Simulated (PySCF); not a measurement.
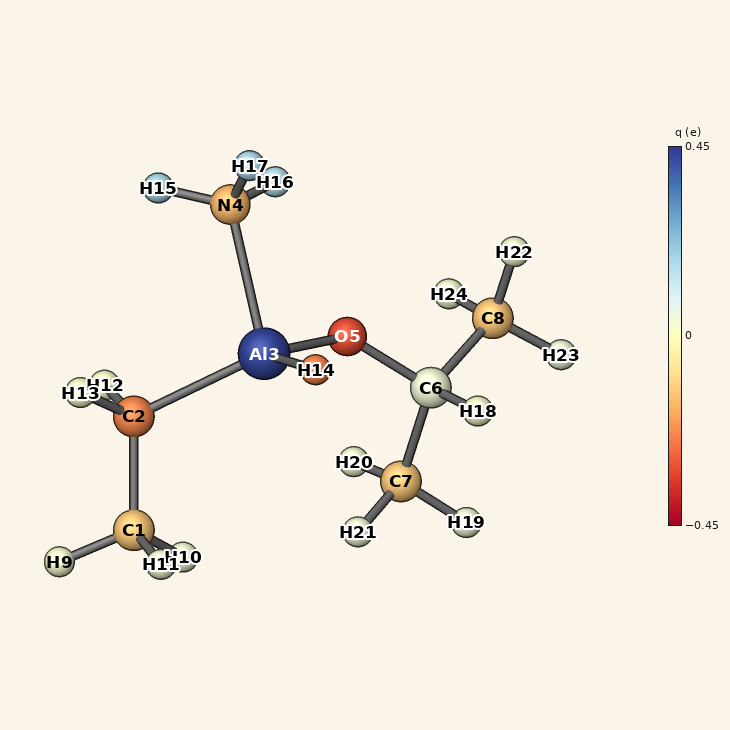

Atoms are coloured by their Hirshfeld charges. The computed structure is the end point of a PBE0-D3(BJ)/def2-SVP optimisation. No frequency run is at hand to confirm it as a minimum. Properties computed with PBE0/pcSseg-1 in acetonitrile (IEF-PCM) (PySCF 2.14.0).

Q: Which atom carries the highest charge (most positive or least negative)?

A: Al3 (0.42 e).

Q: And the lowest?

A: O5 (−0.31 e).

Give the Hirshfeld charges atom by atom.

```json
{"atom": "C1", "value (e)": "−0.13"}
{"atom": "C2", "value (e)": "−0.23"}
{"atom": "Al3", "value (e)": "0.42"}
{"atom": "N4", "value (e)": "−0.15"}
{"atom": "O5", "value (e)": "−0.31"}
{"atom": "C6", "value (e)": "0.04"}
{"atom": "C7", "value (e)": "−0.13"}
{"atom": "C8", "value (e)": "−0.13"}
{"atom": "H9", "value (e)": "0.02"}
{"atom": "H10", "value (e)": "0.03"}
{"atom": "H11", "value (e)": "0.03"}
{"atom": "H12", "value (e)": "0.02"}
{"atom": "H13", "value (e)": "0.02"}
{"atom": "H14", "value (e)": "−0.23"}
{"atom": "H15", "value (e)": "0.17"}
{"atom": "H16", "value (e)": "0.15"}
{"atom": "H17", "value (e)": "0.17"}
{"atom": "H18", "value (e)": "0.02"}
{"atom": "H19", "value (e)": "0.04"}
{"atom": "H20", "value (e)": "0.03"}
{"atom": "H21", "value (e)": "0.04"}
{"atom": "H22", "value (e)": "0.03"}
{"atom": "H23", "value (e)": "0.04"}
{"atom": "H24", "value (e)": "0.03"}
```

Time and hardware: the PBE0/pcSseg-1 NMR shielding run behind this (24 atoms in its input) needed 48 s of wall time on one thread (processor not recorded).
